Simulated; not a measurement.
# Band structure of GeS

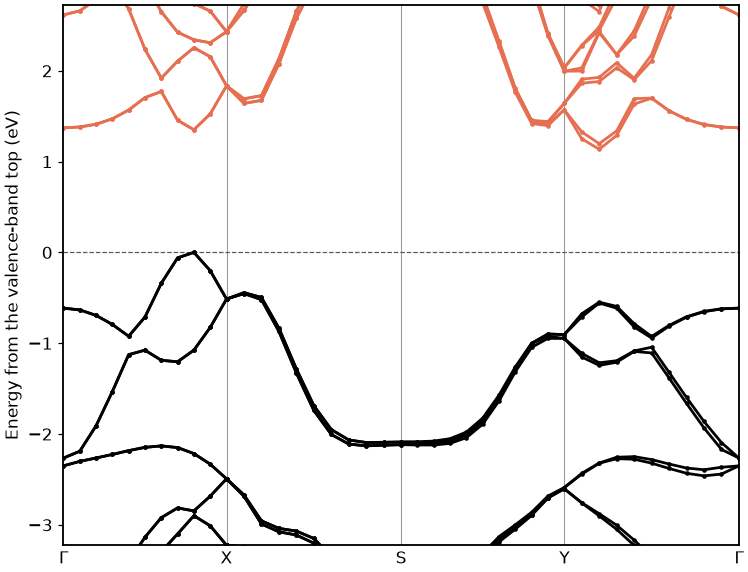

A single layer of GeS with a rectangular cell, 2.4 Å from its lowest to its highest nuclei, with a = 3.968 Å and b = 3.706 Å in the plane. The bands below were computed with LDA and spin–orbit coupling (a plane-wave cutoff of 420 eV and 10 × 12 × 1 k-points). Dots are the computed points. Zero is the top of the valence band.

Along this path the valence-band top lies between X and Γ (about 20 % of the way from X) and the conduction-band bottom between Y and Γ (about 20 % of the way from Y). The gap between them is 1.14 eV and indirect; the smallest vertical gap is 1.35 eV, between X and Γ (about 20 % of the way from X). LDA as a rule gives too small a gap, so the measured one is probably larger.

| point | highest filled (eV) | lowest empty (eV) | difference (eV) |
| --- | --- | --- | --- |
| Γ | −0.61 | 1.37 | 1.99 |
| X | −0.51 | 1.83 | 2.35 |
| S | −2.09 | 3.41 | 5.50 |
| Y | −0.91 | 1.57 | 2.48 |

Some of these levels lie outside the frame of the plot.

The run (SCF and bands, LDA, spin-orbit, GeS, 4 atoms, k-mesh 10×12×1, cutoff 420 eV) took 16 s on 1 × NVIDIA H100 80GB HBM3 (shared by up to 6 runs) with 3 threads of AMD EPYC 7R13 (Zen 3), shared host.
